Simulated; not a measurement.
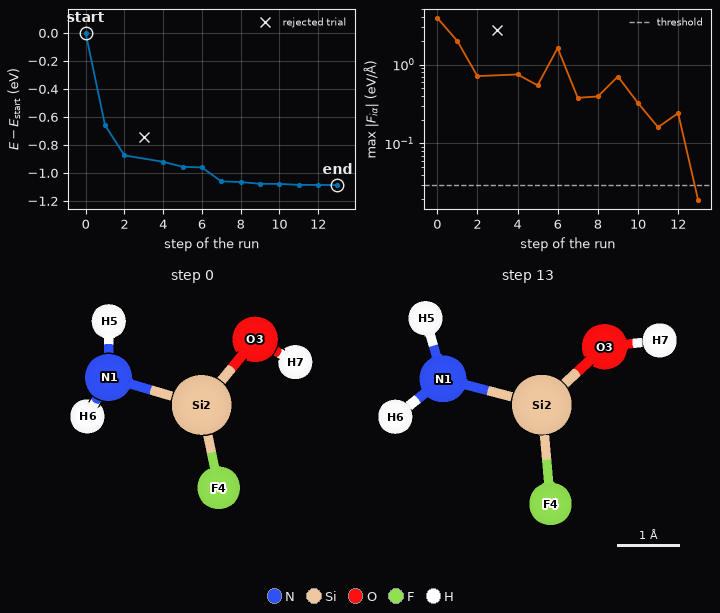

First and last geometry of a relaxation of SiNH3OF (multiplicity 2) (coarse preliminary run), with the history of the run. A ball-and-stick model, seen at a tilt.

The start comes from a force field.

Level of theory: UKS PBE-D4/def2-SVP. Settings: force threshold 0.03 eV/Å; at most 200 steps.

### What do the curves and the structures tell?

It converged. The energy falls by 1.086 eV in 12 accepted moves (13 points after the start). Largest force component: 3.9 eV/Å at the start, 0.019 eV/Å at the end. The line search rejected the trial step at point 3 of the run, counted from 0. The largest move after the best rigid fit is that of H7, 0.81 Å. Largest moves by element: H 0.81 Å, O 0.49 Å, N 0.44 Å, Si 0.37 Å, F 0.27 Å. Some distances before and after: Si2–F4 1.534 → 1.649 Å, N1–Si2 1.635 → 1.736 Å, Si2–O3 1.641 → 1.682 Å, N1–H6 1.056 → 1.024 Å. Bond angles that change, for instance: O3–Si2–F4 103.1° → 112.2°, H5–N1–H6 102.1° → 110.8°, Si2–N1–H6 109.6° → 118.2°. Among other motions, groups turn about Si2–O3 by about 75°. The run took about 40 core-seconds on a shared host.

Hardware used: 2 threads of AMD EPYC 7R13. The machine was shared, and the program was a development build.
